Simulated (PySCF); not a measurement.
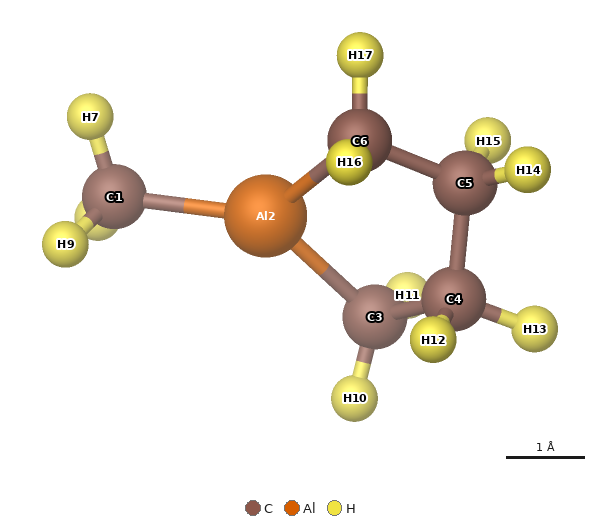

Figure 1. The starting structure (ball-and-stick view, seen at a tilt; atoms are numbered from 1 in the order of the input). Sticks mark near contacts.

## C5H11Al: geometry relaxation

The run: geometry relaxation of C5H11Al. Method and program: PBE0-D3(BJ)/def2-SVP geometry optimisation, gas phase (PySCF 2.14.0).

It belongs to a series of runs on one base structure; here: constitutional isomer.

## Input file
```
{"job": {"xc": "PBE0", "basis": "def2-SVP", "d3": "d3bj", "grid": 1, "shake": 0.01, "kind": "geom"}, "charge": 0, "multiplicity": 1}
C      2.861000    -0.680570     0.457320
Al     0.923470    -0.226880     0.143720
C     -0.390720    -0.764220    -1.294270
C     -1.441400     0.281010    -1.014160
C     -1.679490     0.451260     0.491780
C     -0.369260     0.926670     1.165260
H      3.110120    -0.604400     1.516150
H      3.113910    -1.655790     0.100960
H      3.510260     0.041260    -0.047960
H     -0.067510    -0.714270    -2.326250
H     -0.800270    -1.770760    -1.143290
H     -1.168900     1.244780    -1.424290
H     -2.450100     0.003640    -1.488710
H     -2.508930     1.167520     0.690970
H     -1.979370    -0.517650     0.924660
H     -0.243070     2.014410     1.006180
H     -0.436280     0.815820     2.252110
```

The first line tells a small driver script what to run in PySCF; the rest is the geometry in Å.

Hardware: 1 CPU thread, shared host.

Launched with:
```bash
OMP_NUM_THREADS=1 python <driver script> task.json out
```

## Log
```
step   0  E = -439.01784855  max force = 0.048197
step   1  E = -439.02241314  max force = 0.010376
step   2  E = -439.02399965  max force = 0.004080
step   3  E = -439.02448836  max force = 0.002545
step   4  E = -439.02462663  max force = 0.001044
step   5  E = -439.02468124  max force = 0.001080
step   6  E = -439.02469699  max force = 0.000725
step   7  E = -439.02470365  max force = 0.000222
optimisation converged
```

## Trajectory as extended XYZ (Å, eV, eV/Å), 8 frames, from step=0 to step=7
```
17
Properties=species:S:1:pos:R:3:forces:R:3 step=0 energy=-11946.28415
C     2.8610   -0.6806    0.4573   -1.1983   1.1230   0.1290
Al    0.9235   -0.2269    0.1437    0.2109  -0.0658   0.0167
C    -0.3907   -0.7642   -1.2943    0.7723   0.2086   0.7231
C    -1.4414    0.2810   -1.0142   -2.4784  -0.8195   0.0830
C    -1.6795    0.4513    0.4918    0.2256   0.6721   0.1102
C    -0.3693    0.9267    1.1653   -0.0455  -0.3349  -0.2876
H     3.1101   -0.6044    1.5162    0.0519  -0.0700   0.4175
H     3.1139   -1.6558    0.1010    0.2962  -1.0894  -0.3897
H     3.5103    0.0413   -0.0480    0.1482   0.1991  -0.2574
H    -0.0675   -0.7143   -2.3262    0.3849  -0.0851  -0.6033
H    -0.8003   -1.7708   -1.1433   -0.0353  -0.2566   0.1040
H    -1.1689    1.2448   -1.4243    0.2271   0.6732  -0.3541
H    -2.4501    0.0036   -1.4887    1.0710   0.3786   0.3090
H    -2.5089    1.1675    0.6910    0.1569  -0.2825  -0.1215
H    -1.9794   -0.5177    0.9247   -0.1078  -0.0692  -0.0200
H    -0.2431    2.0144    1.0062    0.1226  -0.0559  -0.1515
H    -0.4363    0.8158    2.2521    0.1977  -0.1257   0.2929
17
Properties=species:S:1:pos:R:3:forces:R:3 step=1 energy=-11946.40835
C     2.6940    0.0423    1.1294    0.0979  -0.3414  -0.3193
Al    0.8716    0.0499    0.4057   -0.0346   0.0910   0.0439
C     0.1640   -0.7774   -1.2398    0.0067   0.0371  -0.1591
C    -1.2077   -0.0690   -1.3232    0.4785   0.0912  -0.0951
C    -1.8458    0.0616    0.0643    0.1147  -0.0506  -0.0309
C    -0.8642    0.7865    1.0047    0.0156  -0.0491   0.1109
H     2.8283    0.1215    2.2183   -0.1327  -0.0330   0.0179
H     3.1090   -0.9347    0.7878    0.0823   0.3263   0.2129
H     3.3243    0.8276    0.6716   -0.0643  -0.0687  -0.0297
H     0.7054   -0.7168   -2.2056    0.0156   0.0328   0.2857
H    -0.0134   -1.8616   -1.0746    0.0712   0.0681   0.0419
H    -1.0612    0.9542   -1.7355   -0.0891  -0.1926   0.0345
H    -1.8284   -0.6102   -2.0403   -0.5335  -0.0225  -0.1258
H    -2.8274    0.5611   -0.0036    0.0066   0.0502   0.0102
H    -2.0504   -0.9514    0.4596   -0.0033   0.0001  -0.0341
H    -0.9026    1.8761    0.8180    0.0268   0.0429   0.0068
H    -1.1074    0.6559    2.0707   -0.0583   0.0184   0.0294
17
Properties=species:S:1:pos:R:3:forces:R:3 step=2 energy=-11946.45153
C     2.6914    0.0346    1.1205    0.0521  -0.1826  -0.1479
Al    0.8717    0.0456    0.4014   -0.0345   0.0203   0.0145
C     0.1646   -0.7772   -1.2445   -0.2078   0.0757  -0.1090
C    -1.2122   -0.0738   -1.3361    0.2098  -0.1455  -0.0881
C    -1.8338    0.0648    0.0591   -0.0065   0.0258   0.0252
C    -0.8559    0.7813    1.0102    0.0200  -0.0184   0.0862
H     2.7924    0.1245    2.2123   -0.0781   0.0273   0.0229
H     3.1463   -0.9254    0.8120    0.0733   0.0770   0.0804
H     3.3127    0.8257    0.6656   -0.0216   0.0201  -0.0043
H     0.7265   -0.7150   -2.1903    0.0603   0.0386   0.0531
H     0.0025   -1.8600   -1.0698    0.0276   0.0008   0.0274
H    -1.0725    0.9431   -1.7506   -0.0297  -0.0312  -0.0426
H    -1.8919   -0.6003   -2.0322   -0.0276   0.0649   0.0955
H    -2.8102    0.5762   -0.0032   -0.0035   0.0099   0.0022
H    -2.0475   -0.9485    0.4477   -0.0084   0.0021   0.0001
H    -0.8860    1.8737    0.8310    0.0064   0.0053   0.0003
H    -1.1099    0.6463    2.0744   -0.0319   0.0098  -0.0160
17
Properties=species:S:1:pos:R:3:forces:R:3 step=3 energy=-11946.46482
C     2.6907    0.0247    1.1139    0.0131  -0.0585  -0.0331
Al    0.8722    0.0332    0.3923   -0.0111  -0.0268   0.0018
C     0.1589   -0.7770   -1.2572   -0.1309   0.0161  -0.0147
C    -1.2144   -0.0794   -1.3429    0.0364  -0.0402   0.0401
C    -1.8273    0.0698    0.0589   -0.0190   0.0435   0.0083
C    -0.8471    0.7754    1.0152    0.0319   0.0029   0.0400
H     2.7508    0.1352    2.2075   -0.0284   0.0447   0.0123
H     3.1906   -0.9195    0.8428    0.0397  -0.0334   0.0076
H     3.2993    0.8292    0.6659   -0.0094   0.0427   0.0123
H     0.7367   -0.7074   -2.1906    0.0337   0.0316  -0.0288
H     0.0097   -1.8606   -1.0781    0.0115  -0.0181  -0.0004
H    -1.0812    0.9316   -1.7692   -0.0096   0.0362  -0.0348
H    -1.9231   -0.5966   -2.0148    0.0500  -0.0300   0.0152
H    -2.7995    0.5904   -0.0005    0.0043  -0.0050  -0.0104
H    -2.0501   -0.9416    0.4473   -0.0106  -0.0036  -0.0008
H    -0.8680    1.8691    0.8401    0.0028  -0.0043  -0.0025
H    -1.1101    0.6389    2.0767   -0.0046   0.0023  -0.0122
17
Properties=species:S:1:pos:R:3:forces:R:3 step=4 energy=-11946.46859
C     2.6911    0.0197    1.1157    0.0051  -0.0130   0.0021
Al    0.8757    0.0184    0.3840   -0.0110  -0.0308  -0.0081
C     0.1512   -0.7782   -1.2688   -0.0024  -0.0207   0.0182
C    -1.2191   -0.0828   -1.3451   -0.0493   0.0262   0.0339
C    -1.8243    0.0736    0.0604   -0.0099   0.0191   0.0057
C    -0.8361    0.7698    1.0161    0.0135   0.0028   0.0012
H     2.7214    0.1501    2.2091   -0.0066   0.0243   0.0012
H     3.2209   -0.9152    0.8708    0.0097  -0.0225  -0.0037
H     3.2885    0.8366    0.6737   -0.0070   0.0227   0.0075
H     0.7325   -0.6985   -2.1999    0.0052   0.0167  -0.0224
H     0.0100   -1.8637   -1.0931    0.0000  -0.0071  -0.0201
H    -1.0922    0.9262   -1.7797   -0.0007   0.0141  -0.0165
H    -1.9351   -0.6033   -2.0069    0.0537  -0.0307   0.0088
H    -2.7932    0.6005    0.0022    0.0048   0.0025  -0.0028
H    -2.0542   -0.9361    0.4493   -0.0100  -0.0007   0.0004
H    -0.8482    1.8639    0.8423    0.0027  -0.0016  -0.0029
H    -1.1008    0.6344    2.0771    0.0023  -0.0012  -0.0025
17
Properties=species:S:1:pos:R:3:forces:R:3 step=5 energy=-11946.47007
C     2.6905    0.0176    1.1195    0.0018   0.0106   0.0129
Al    0.8789    0.0044    0.3776   -0.0119  -0.0164  -0.0055
C     0.1467   -0.7802   -1.2776    0.0555  -0.0291   0.0309
C    -1.2233   -0.0855   -1.3445   -0.0554   0.0431   0.0081
C    -1.8235    0.0764    0.0628    0.0057  -0.0048  -0.0002
C    -0.8269    0.7649    1.0152    0.0006   0.0015  -0.0058
H     2.7005    0.1633    2.2117    0.0040   0.0014  -0.0024
H     3.2402   -0.9106    0.8925   -0.0049  -0.0012  -0.0033
H     3.2782    0.8439    0.6810   -0.0026   0.0017  -0.0019
H     0.7262   -0.6897   -2.2097   -0.0084   0.0078  -0.0051
H     0.0099   -1.8678   -1.1109   -0.0060   0.0005  -0.0257
H    -1.1008    0.9221   -1.7853    0.0015  -0.0062  -0.0038
H    -1.9379   -0.6126   -2.0014    0.0159  -0.0185   0.0028
H    -2.7888    0.6097    0.0059    0.0042   0.0067  -0.0011
H    -2.0602   -0.9314    0.4532   -0.0069   0.0023  -0.0008
H    -0.8309    1.8590    0.8407    0.0030   0.0003  -0.0015
H    -1.0906    0.6320    2.0766    0.0040   0.0001   0.0026
17
Properties=species:S:1:pos:R:3:forces:R:3 step=6 energy=-11946.47050
C     2.6898    0.0181    1.1224   -0.0018   0.0148   0.0091
Al    0.8797   -0.0027    0.3763   -0.0067  -0.0058  -0.0012
C     0.1462   -0.7818   -1.2806    0.0373  -0.0204   0.0245
C    -1.2255   -0.0874   -1.3435   -0.0213   0.0254  -0.0048
C    -1.8237    0.0773    0.0641    0.0076  -0.0075  -0.0005
C    -0.8232    0.7625    1.0147   -0.0040  -0.0006  -0.0033
H     2.6941    0.1694    2.2140    0.0052  -0.0060  -0.0022
H     3.2464   -0.9074    0.9011   -0.0048   0.0043  -0.0018
H     3.2727    0.8477    0.6835    0.0000  -0.0054  -0.0047
H     0.7230   -0.6841   -2.2139   -0.0044   0.0054   0.0030
H     0.0100   -1.8707   -1.1227   -0.0038   0.0020  -0.0197
H    -1.1044    0.9191   -1.7874   -0.0003  -0.0088  -0.0015
H    -1.9375   -0.6191   -1.9990   -0.0046  -0.0070   0.0037
H    -2.7864    0.6150    0.0072    0.0018   0.0056  -0.0002
H    -2.0649   -0.9289    0.4557   -0.0036   0.0024  -0.0008
H    -0.8225    1.8564    0.8388    0.0023   0.0010  -0.0007
H    -1.0857    0.6321    2.0767    0.0012   0.0005   0.0012
17
Properties=species:S:1:pos:R:3:forces:R:3 step=7 energy=-11946.47068
C     2.6890    0.0192    1.1242   -0.0038   0.0114   0.0029
Al    0.8793   -0.0068    0.3776    0.0007   0.0000   0.0033
C     0.1474   -0.7834   -1.2807    0.0004  -0.0095   0.0112
C    -1.2262   -0.0892   -1.3426    0.0090   0.0030  -0.0082
C    -1.8242    0.0777    0.0647    0.0037  -0.0017  -0.0005
C    -0.8223    0.7612    1.0149   -0.0032  -0.0007  -0.0007
H     2.6937    0.1727    2.2154    0.0043  -0.0054  -0.0007
H     3.2481   -0.9049    0.9039   -0.0019   0.0025  -0.0011
H     3.2689    0.8498    0.6829    0.0012  -0.0050  -0.0034
H     0.7228   -0.6794   -2.2142    0.0026   0.0053   0.0056
H     0.0112   -1.8733   -1.1315    0.0000   0.0010  -0.0100
H    -1.1056    0.9161   -1.7887   -0.0022  -0.0052  -0.0016
H    -1.9368   -0.6241   -1.9969   -0.0102   0.0004   0.0038
H    -2.7849    0.6190    0.0066    0.0001   0.0021  -0.0001
H    -2.0694   -0.9271    0.4572   -0.0008   0.0007  -0.0004
H    -0.8183    1.8549    0.8374    0.0016   0.0007   0.0001
H    -1.0848    0.6331    2.0771   -0.0015   0.0003  -0.0001
```

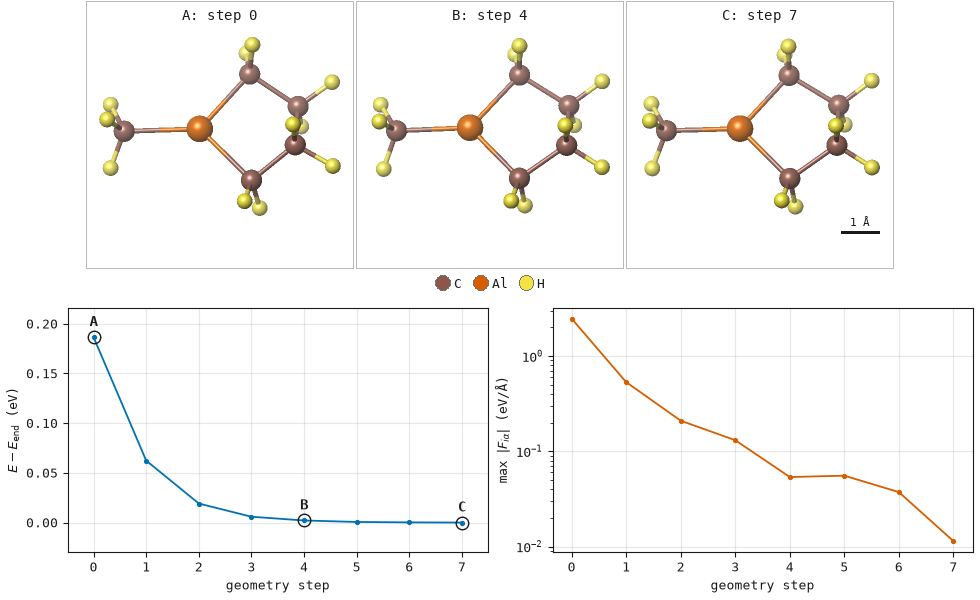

Figure 2. Frames of the relaxation (ball-and-stick view, seen at a tilt) above the curves, on which the letters mark them (steps are counted from 0).

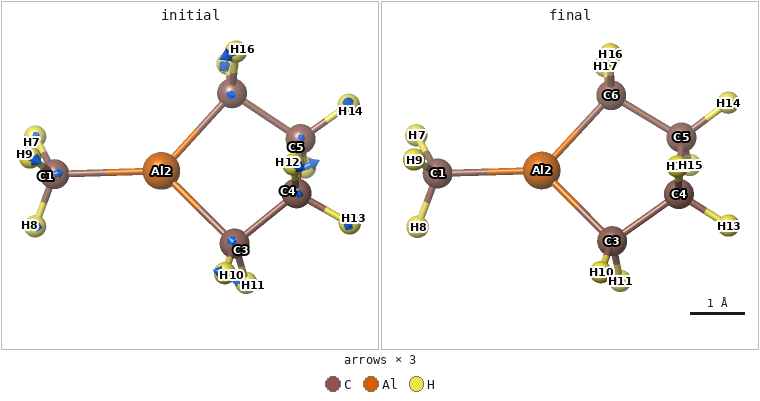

Figure 3. Before (left) and after (right) the relaxation, at one scale (ball-and-stick view, seen at a tilt). The blue arrows give the displacements, magnified 3 times. The largest moves after the best rigid fit, 0.12 Å, are those of H11 and H16. By element the largest moves are H 0.12 Å, C 0.07 Å, Al 0.02 Å. Among the contacts that change: C1–Al2 2.014 → 1.958 Å, Al2–C3 2.021 → 1.972 Å, C4–H13 1.149 → 1.104 Å, Al2–C6 2.011 → 1.973 Å. Among the angles that change: Al2–C6–H16 114.7° → 109.2°, Al2–C3–H11 112.9° → 108.6°, C5–C4–H13 107.2° → 110.2°. The energy falls by 0.187 eV in 7 geometry steps. The largest force component goes from 2.5 to 0.011 eV/Å. (Atoms are counted from 1 in the order of the input.)

## Key numbers

| quantity | value |
| --- | --- |
| outcome | converged |
| total energy | −439.024704 hartree |
| dipole moment | 0.71 D |
| point group | C1 |
| wall time | 2.9 min |
| peak memory | 0.68 GiB |

Hardware used: one thread of Intel Xeon at 2.5 GHz. The machine was shared with other jobs.
